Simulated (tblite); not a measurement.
# Run report: ZnSiH3O, energy and gradient calculation

System: ZnSiH3O, multiplicity 2.
Method: GFN2-xTB, R-SCC, GBSA solvent acetone (tblite 0.8.0).

The geometry comes from this level: PBE0-D4/def2-TZVP.

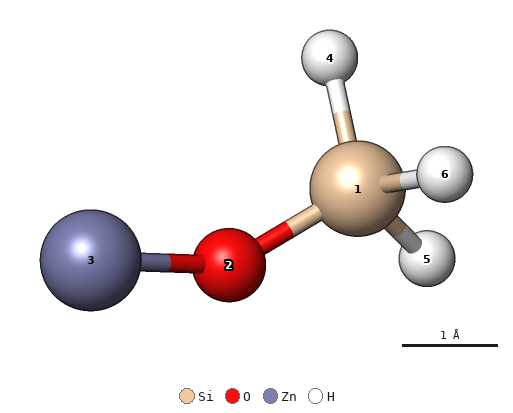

Figure 1. The structure (ball-and-stick view, seen at a tilt; atoms are numbered from 1 in the order of the input). Sticks mark near contacts.

Input file (job.py):
```python
import json
import numpy as np
from tblite.interface import Calculator

symbols = ["Si", "O", "Zn", "H", "H", "H"]
numbers = np.array([14, 8, 30, 1, 1, 1])
positions = np.array([  # bohr
    [0.294041, 0.963382, 0.039117],
    [0.242074, -1.994984, -0.763071],
    [-1.425042, -4.937098, -0.254168],
    [-2.120462, 2.275419, -0.603767],
    [2.383701, 2.273152, -1.316005],
    [0.705435, 1.299187, 2.810779],
])

calculator = Calculator("GFN2-xTB", numbers, positions, charge=0, uhf=1)
calculator.set("accuracy", 3)
calculator.add("gbsa-solvation", "acetone", "reference")
wfn = calculator.singlepoint()

print(f"Total energy: {wfn.get('energy'):.8f} Eh")
eps = np.atleast_2d(wfn.get("orbital-energies")) * 27.211386
occ = np.atleast_2d(wfn.get("orbital-occupations"))
filled = occ.sum(axis=0) if eps.shape[0] == 1 else occ[0]
homo = np.nonzero(filled > 0.5)[0].max()
print(f"HOMO {eps[0, homo]:.4f} eV")
if homo + 1 < eps.shape[1]:
    print(f"LUMO {eps[0, homo + 1]:.4f} eV, gap {eps[0, homo + 1] - eps[0, homo]:.4f} eV")
mu = wfn.get("dipole") * 2.541746
print(f"|mu|: {np.linalg.norm(mu):.4f} D, components " + " ".join(f"{c:.4f}" for c in mu))
q = wfn.get("charges")
g = wfn.get("gradient")
print("atom     charge      dE/dx        dE/dy        dE/dz   (Eh/bohr)")
for i, s in enumerate(symbols):
    print(f"{s:<2}{i + 1:<3} {q[i]:9.4f} {g[i, 0]:12.7f} {g[i, 1]:12.7f} {g[i, 2]:12.7f}")
print(f"gradient norm {np.linalg.norm(g):.6f} Eh/bohr")
out = {k: np.asarray(wfn.get(k)).tolist() for k in ("energy", "gradient", "charges", "dipole", "orbital-energies", "orbital-occupations")}
out.update(symbols=symbols, positions=(positions * 0.529177210903).tolist())
json.dump(out, open("results.json", "w"))
```

Run as:
```bash
python job.py
```

The program's output:
```
------------------------------------------------------------
  cycle        total energy    energy error   density error
------------------------------------------------------------
      1     -7.631545725075  -7.6721111E+00   3.6767316E-01
      2     -7.877630910910  -2.4608519E-01   1.7638256E-01
      3     -7.873085732587   4.5451783E-03   1.3624787E-01
      4     -7.878002456839  -4.9167243E-03   5.4666831E-02
      5     -7.903746986802  -2.5744530E-02   1.6606156E-02
      6     -7.903457372328   2.8961447E-04   1.3951461E-02
      7     -7.903762106394  -3.0473407E-04   3.4075766E-03
      8     -7.903764156884  -2.0504894E-06   1.5082999E-03
      9     -7.903757964185   6.1926987E-06   1.4783510E-03
     10     -7.903762642894  -4.6787090E-06   6.3566281E-04
     11     -7.903765467098  -2.8242039E-06   2.1042958E-04
     12     -7.903765790178  -3.2308008E-07   4.8412972E-05
------------------------------------------------------------

 total:                                   0.002 sec
Total energy: -7.90376579 Eh
HOMO -10.3523 eV
LUMO -4.5541 eV, gap 5.7983 eV
|mu|: 2.2673 D, components -1.0004 -2.0220 0.2269
atom     charge      dE/dx        dE/dy        dE/dz   (Eh/bohr)
Si1      0.5161    0.0016708    0.0027464   -0.0006300
O 2     -0.4857   -0.0054321   -0.0273266   -0.0033706
Zn3      0.3253    0.0039853    0.0089362   -0.0006724
H 4     -0.1306   -0.0045531    0.0048651   -0.0004923
H 5     -0.0943    0.0035760    0.0077185   -0.0007479
H 6     -0.1307    0.0007531    0.0030604    0.0059133
gradient norm 0.032512 Eh/bohr
```

Results in brief:

| quantity | value |
| --- | --- |
| outcome | converged |
| total energy | −7.903766 hartree |
| basis functions | 20 |
| largest force | 1.443 eV/Å |
| dipole moment | 2.27 D |
| hardware | 1 thread of Arm Neoverse V2, 24 GiB of memory available, shared host |
| peak memory | 0.069 GiB |

Notes:

Settings chosen away from the usual ones: accuracy. The record of the run, not the program, notes: no spin polarisation.

The tblite run behind this (6 atoms in its input) took 0.12 s (wall time) on one thread of Arm Neoverse V2. The machine was shared, so the time is rough.
